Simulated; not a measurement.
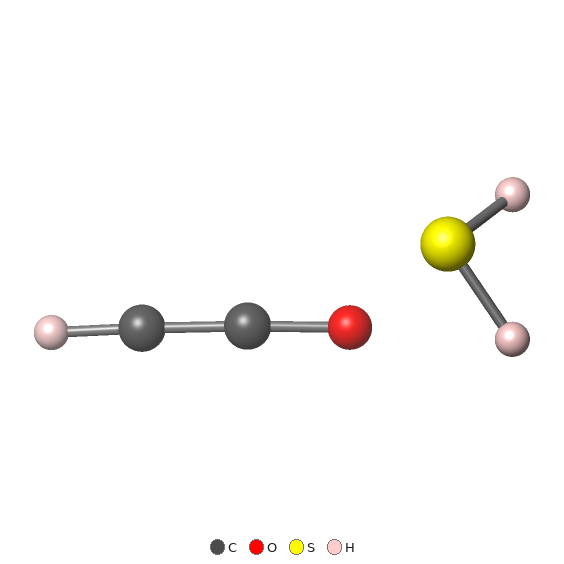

Ball-and-stick drawing of a structure.

Charge +1, singlet. The geometry was computed by an optimisation with PBE-D4/def2-SVP. No frequency run is at hand to confirm it as a minimum.

Description:

The species is C₂H₃OS⁺. Judged by distances it falls into 2 fragments: C2HO, H2S. Coordination: 2 C linear; 1 S bent.

Time and hardware: the calculation behind this (7 atoms in its input) took 27 s of wall time on 2 threads of virtual AMD Turin. The host was shared, so the time is rough. The program was a development build.
